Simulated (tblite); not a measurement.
# Energy and gradient calculation, with input and output: HfCl₄

- system: HfCl₄, multiplicity 3, SMILES [Cl][Hf]([Cl])([Cl])[Cl]
- method: GFN2-xTB, R-SCC (tblite 0.8.0)

The geometry is that of the parent species in another charge or spin state. The geometry comes from this level: PBE0-D4/def2-TZVP.

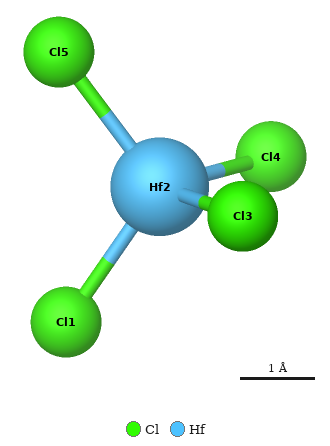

Fig. 1: The structure as given in the input (ball-and-stick view, seen at a tilt; atoms are numbered from 1 in the order of the input). Sticks mark near contacts.

The input (run.py):
```python
"""GFN2-xTB energy and gradient"""
import json
import numpy as np
from tblite.interface import Calculator
from tblite.interface import symbols_to_numbers

symbols = list(map(str, np.loadtxt("input.xyz", skiprows=2, usecols=0, dtype=str, ndmin=1)))
numbers = np.array(symbols_to_numbers(symbols))
positions = np.loadtxt("input.xyz", skiprows=2, usecols=(1, 2, 3), ndmin=2) / 0.52917721

xtb = Calculator("GFN2-xTB", numbers, positions, charge=0, uhf=2)
xtb.set("accuracy", 0.1)
res = xtb.singlepoint()

print(f"total energy: {res.get('energy'):.8f} Eh")
eps = np.atleast_2d(res.get("orbital-energies")) * 27.211386
occ = np.atleast_2d(res.get("orbital-occupations"))
filled = occ.sum(axis=0) if eps.shape[0] == 1 else occ[0]
homo = np.nonzero(filled > 0.5)[0].max()
print("  MO   occupation   energy/eV")
for i in range(max(0, homo - 4), min(eps.shape[1], homo + 5)):
    print(f"{i + 1:4d} {filled[i]:10.4f} {eps[0, i]:12.4f}")
mu = res.get("dipole") * 2.541746
print(f"dipole: {np.linalg.norm(mu):.4f} D, components " + " ".join(f"{c:.4f}" for c in mu))
q = res.get("charges")
g = res.get("gradient")
print("atom     charge      dE/dx        dE/dy        dE/dz   (Eh/bohr)")
for i, s in enumerate(symbols):
    print(f"{s:<2}{i + 1:<3} {q[i]:9.4f} {g[i, 0]:12.7f} {g[i, 1]:12.7f} {g[i, 2]:12.7f}")
print(f"gradient norm {np.linalg.norm(g):.6f} Eh/bohr")
out = {k: np.asarray(res.get(k)).tolist() for k in ("energy", "gradient", "charges", "dipole", "orbital-energies", "orbital-occupations")}
out.update(symbols=symbols, positions=(positions * 0.529177210903).tolist())
json.dump(out, open("results.json", "w"))
```

File input.xyz:
```
5

Cl    -0.049920    -0.218520     2.307050
Hf     0.000120    -0.000030     0.000030
Cl     1.506260    -1.521760    -0.888040
Cl    -2.112190    -0.411630    -0.860750
Cl     0.655730     2.151940    -0.558290
```

Hardware: 1 thread of Arm Neoverse V2, 24 GiB of memory available, shared host.

Command:
```bash
python run.py
```

Log:
```
------------------------------------------------------------
  cycle        total energy    energy error   density error
------------------------------------------------------------
      1     -19.46319723154  -1.9478577E+01   2.0663333E-01
      2     -19.35005278651   1.1314445E-01   1.9850566E-01
      3     -19.74049127205  -3.9043849E-01   9.8684050E-02
      4     -19.75841903429  -1.7927762E-02   7.8248329E-02
      5     -19.73350454601   2.4914488E-02   1.0610508E-01
      6     -19.76845834036  -3.4953794E-02   5.2921201E-02
      7     -19.77510145974  -6.6431194E-03   3.2270961E-02
      8     -19.77497144152   1.3001822E-04   3.3184933E-02
      9     -19.77741893879  -2.4474973E-03   2.1924608E-02
     10     -19.77911116275  -1.6922240E-03   6.6482375E-03
     11     -19.77921954843  -1.0838568E-04   2.7344567E-03
     12     -19.77923549155  -1.5943127E-05   1.7395745E-03
     13     -19.77924221998  -6.7284218E-06   8.2447267E-04
     14     -19.77924358028  -1.3603081E-06   5.7920450E-04
     15     -19.77924469568  -1.1153962E-06   9.1764716E-05
     16     -19.77924472687  -3.1187426E-08   2.4363246E-05
     17     -19.77924472629   5.7927707E-10   2.1060952E-05
     18     -19.77924472765  -1.3615740E-09   7.6531355E-06
     19     -19.77924472783  -1.8082247E-10   2.5067891E-06
     20     -19.77924472784  -7.5850437E-12   1.9894697E-06
------------------------------------------------------------

 total:                                   0.007 sec
total energy: -19.77924473 Eh
  MO   occupation   energy/eV
  13     1.9862     -12.6920
  14     1.6880     -12.6021
  15     1.6880     -12.6021
  16     1.6880     -12.6021
  17     0.5000      -9.6276
  18     0.5000      -9.6276
  19     0.0000      -9.1781
  20     0.0000      -9.1780
  21     0.0000      -9.1779
dipole: 0.0008 D, components 0.0007 -0.0002 0.0002
atom     charge      dE/dx        dE/dy        dE/dz   (Eh/bohr)
Cl1     -0.1437   -0.0000722   -0.0003150    0.0033264
Hf2      0.5748   -0.0000092    0.0000025   -0.0000015
Cl3     -0.1437    0.0021746   -0.0021971   -0.0012822
Cl4     -0.1437   -0.0030380   -0.0005919   -0.0012380
Cl5     -0.1437    0.0009448    0.0031015   -0.0008047
gradient norm 0.006681 Eh/bohr
```

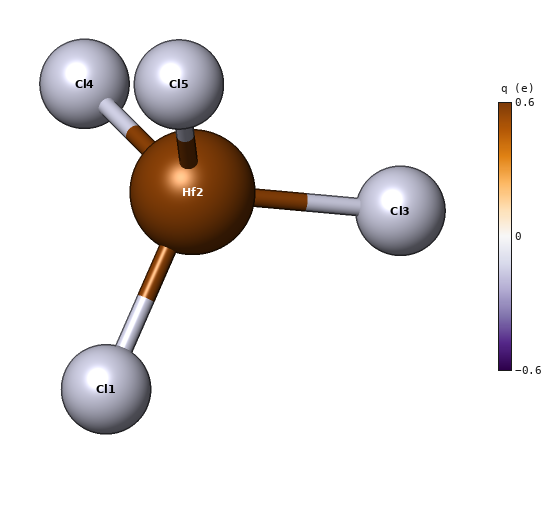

Fig. 2: Mulliken charges, as the colour of each atom (ball-and-stick view, seen at a tilt; atoms are numbered from 1 in the order of the input). By element: Cl −0.14 and Hf +0.57 e.

Results in brief:

| quantity | value |
| --- | --- |
| outcome | converged |
| total energy | −19.779245 hartree |
| basis functions | 45 |
| largest force | 0.172 eV/Å |
| dipole moment | 0.00 D |
| peak memory | 0.07 GiB |

Notes:

Further notes kept with the run: no spin polarisation.

Cost: the tblite run behind this (5 atoms in its input) needed 0.12 s of wall time on one thread of Arm Neoverse V2. The machine was shared with other jobs.
